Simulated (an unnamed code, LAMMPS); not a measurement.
# Molecular dynamics of a frame of liquid (Li,Cs)F from 1200 K, run at 300 K (116 atoms), part 3 of 3

Aim: follow a frame of liquid (Li,Cs)F from 1200 K, run at 300 K (116 atoms) for a short time with forces from DFT, then look at structure and electrons in the last frame.

unnamed code; Kohn-Sham DFT, PBE, PAW (set soft_2), plane waves.

The cell: 19 Li, 39 Cs and 58 F. The network of bonds at the start is that of the classical potential that made the cell. The cell was made at 1200 K but the dynamics is set to 300 K: the trajectory isn't one at 1200 K. The ion parameters were fitted for water, not for melts. The Brillouin zone is sampled at Γ only, in a cell whose shortest periodic width is 15 Å.

So far, density (g/cm³): step 4 (local order late in the run) 3.04.

## (5) Single point at the last frame (continued)

Löwdin charges by element (they lack the spilled electrons, 0.048 e an atom on average):

```csv
element,coordination,atoms,mean charge (e),spread,least,most
Cs,all,39,0.926,0.0094,0.912,0.949
F,all,58,-0.784,0.0093,-0.805,-0.758
Li,all,19,0.785,0.0153,0.742,0.807
```

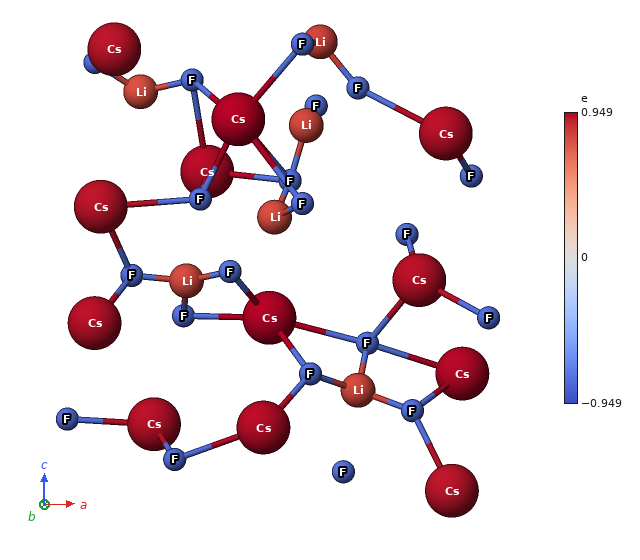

Atoms coloured by Löwdin charge. Drawn is a stretch of 13 Å of the 15 Å that the cell measures along a and a slice 5 Å thick, seen along the normal of the ac plane. Bonds to atoms that aren't drawn are left out.

Density of states as counts of states in windows of 1 eV (from the Fermi level), total and the larger projections:

| from (eV) | to (eV) | total | F p | Cs p | Cs s |
| --- | --- | --- | --- | --- | --- |
| -18 | -10 | 0.0 | 0.0 | 0.0 | 0.0 |
| -10 | -9 | 33.1 | 0.6 | 32.2 | 0.2 |
| -9 | -8 | 135.2 | 3.1 | 130.7 | 0.8 |
| -8 | -7 | 61.2 | 2.0 | 58.6 | 0.3 |
| -7 | -6 | 4.5 | 0.2 | 4.2 | 0.0 |
| -6 | -5 | 0.3 | 0.3 | 0.0 | 0.0 |
| -5 | -4 | 18.8 | 17.9 | 0.2 | 0.1 |
| -4 | -3 | 152.5 | 145.2 | 2.4 | 1.3 |
| -3 | -2 | 160.1 | 153.2 | 3.0 | 1.0 |
| -2 | -1 | 16.4 | 15.8 | 0.3 | 0.1 |
| -1 | 1 | 0.0 | 0.0 | 0.0 | 0.0 |
| 1 | 2 | 2.1 | 0.0 | 0.0 | 1.7 |
| 2 | 3 | 16.6 | 0.5 | 0.3 | 11.1 |
| 3 | 4 | 48.6 | 1.0 | 0.5 | 17.5 |
| 4 | 5 | 83.3 | 1.2 | 0.4 | 13.4 |

Between -26 and -18 eV lie 194 more states.

The stored curve holds about 776 of the 814 electrons; the rest, give or take the few that broadening carries across the Fermi level, lie in deeper levels below its range.

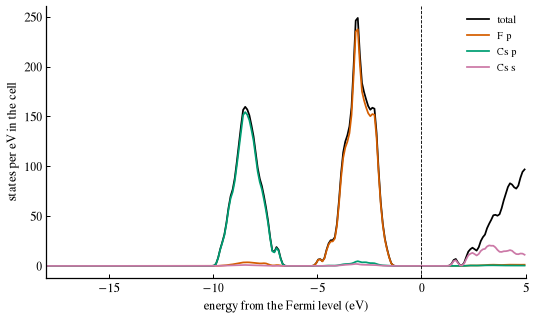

Total and projected density of states, with the broadening of the input.

The levels nearest the highest filled one (over half full), pooled over k-points and spins:

```csv
level less the highest filled one (eV),occupation
-0.337,2
-0.299,2
-0.222,2
-0.220,2
-0.102,2
0,2
3.23,0
3.82,0
3.93,0
4.08,0
4.12,0
4.30,0
```

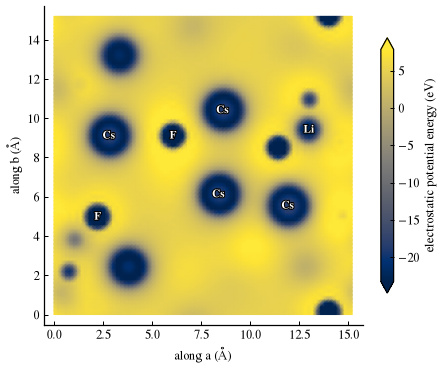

Electrostatic potential energy in the ab plane at fractional z = 0.289, with atoms of Li and Cs and F within 0.2 Å of it. With pseudopotentials it is smooth inside the atoms' cores, unlike the true potential. The map starts off the cell's origin, so that atoms lie inside it.

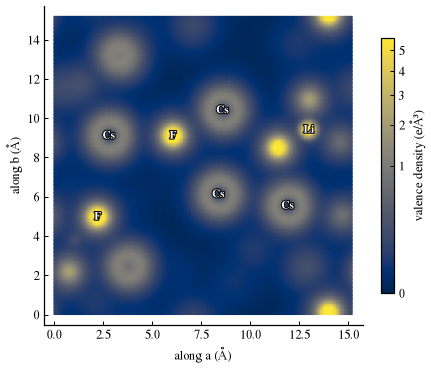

Valence density in the ab plane at fractional z = 0.289, with atoms of Li and Cs and F within 0.2 Å of it. It is the smooth field of the valence electrons, not physical close to the nuclei. The map starts off the cell's origin, so that atoms lie inside it. The colour scale is stretched toward low values.

Mean Löwdin charges: Cs +0.93, F -0.78, Li +0.79 e (they miss 0.69 % of the electrons, so they add up to more than the cell's charge). The largest share in the top eV of filled states is F p (97 % of the projected weight), and in the lowest eV of empty states Cs s (88 % of the projected weight).

Local excerpt of 8 atoms (numbers count through the whole input) about Li11, which bears the longest force; x, y, z are measured from there.

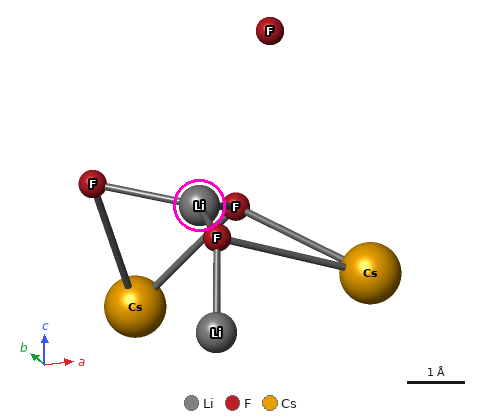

The atoms of the table, within 3.6 Å (arrows a, b, c point along x, y, z); some may hide others; the central atom is ringed.

```
atom      x      y      z  distance (Å)  bonds  Löwdin charge (e)     Fx     Fy  Fz (eV/Å)
Li11   0.00   0.00   0.00          0.00      3               0.79  -1.20   1.50       0.55
 F63  -0.30  -1.63  -0.06          1.66      5              -0.79   0.25  -0.68       0.05
F107   1.16   1.16  -0.49          1.71      4              -0.79   0.95  -0.10      -0.46
F111  -1.55   1.23   0.15          1.99      4              -0.78   0.02  -0.49      -0.44
Li14  -0.67  -2.67  -1.47          3.12      3               0.79  -0.29  -0.72      -0.39
Cs35   2.74  -1.38  -1.07          3.25      4               0.94   0.38   0.07      -0.22
F103   1.04  -0.47   3.30          3.49      3              -0.79   0.21  -0.06      -0.17
Cs54  -0.19   2.42  -2.62          3.57      4               0.93  -0.18   0.37       0.37
```

The column of bonds counts only the pairs F-Cs within 3.52 Å, F-Li within 2.33 Å; other neighbours, such as metal atoms beside each other in a compound, aren't counted, and periodic images can show an atom twice.

## (6) Outcome

- mean temperature, second half: 611.5 K
- temperature swing, second half: 34.29 K
- slope of the conserved energy against time, by least squares: -0.6278 meV/atom/ps
- free energy per atom: -2345.4194 eV/atom
- pressure: -0.4304 GPa
- r.m.s. force component: 0.3798 eV/Å
- gap (highest filled to lowest empty level): 3.231 eV
- wall time of the 2 DFT runs: 21 min

**Reading.** Over the second half of 47 fs the temperature averages 612 K, rising from about 561 to 616 K (means over the first and last quarter of that half). The conserved energy stays within 0.033 meV/atom, peak to peak. The mean temperature of 612 K lies well off the 300 K of the input, so the thermostat hasn't yet brought the run to equilibrium. The run spans 0.05 ps, too short for its means to be equilibrium values. The highest filled and lowest empty levels differ by 3.23 eV (at Γ alone); a semilocal functional tends to put such gaps too low. In a disordered cell it changes from sample to sample and from frame to frame.

Caveats: The pressure of a single frame lacks the kinetic term, about 0.28 GPa here.

Wall times in the study that this comes from, which may hold more runs than are used here (Cs39Li19F58, 116 atoms), on shared hosts:

| program | run | level | k-mesh | cutoff | hardware | wall time |
| --- | --- | --- | --- | --- | --- | --- |
| unnamed code | dynamics of 47 steps | PBE | 1×1×1 | 420 eV | 4 threads of Arm Neoverse V2 | 20 min |
| unnamed code | SCF and DOS | PBE | 1×1×1 | 420 eV | 4 threads of Arm Neoverse V2 | 75 s |

[Logs are printed without paths, hosts, clocks, repeated set-up lines and the standing remarks that a program may print on its own settings, such as how far it seeks lower states.]

[Hosts, paths, dates, database ids (printed as entryN), source tags and the programs' standing remarks are cut or masked in the printed files.]
